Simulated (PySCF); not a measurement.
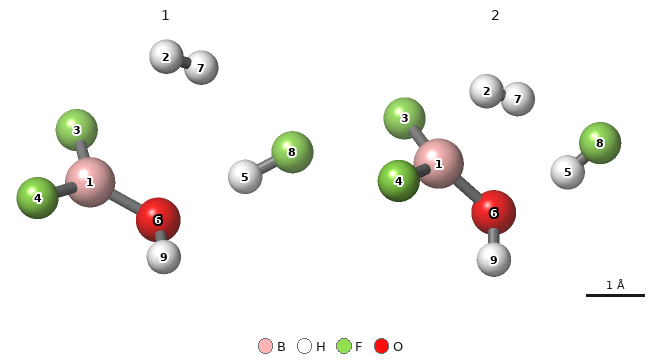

Two geometries of BH$_{4}$OF$_{3}$ (started from a transition state, displaced along its imaginary mode), drawn at one scale. One is the start of a relaxation, the other its converged end. The picture is a ball-and-stick view, seen face on.

Theory: PySCF, RKS PBE0-D4/def2-TZVP, density fitting. 

Q: Which of the two is the end point?

A: Structure 1 is the relaxed one. The energy falls by 247.1 kJ/mol in 30 geometry steps. The atom that moves furthest after the best rigid fit is H2 (0.99 Å). Largest moves by element: H 0.99 Å, F 0.79 Å, B 0.51 Å, O 0.25 Å. Among the contacts that change: B1–H2 1.668 → 3.065 Å, H5–O6 1.480 → 1.762 Å, H5–F8 0.779 → 0.933 Å, H2–H7 0.610 → 0.747 Å. Bond angles that change, for instance: F3–B1–F4 117.5° → 119.8°, F4–B1–O6 119.2° → 121.2°. Among other motions, groups turn about B1–O6 by about 20°. Cost: 11 min on 4 threads of Intel Xeon @ 2.50GHz, with other jobs on the host.
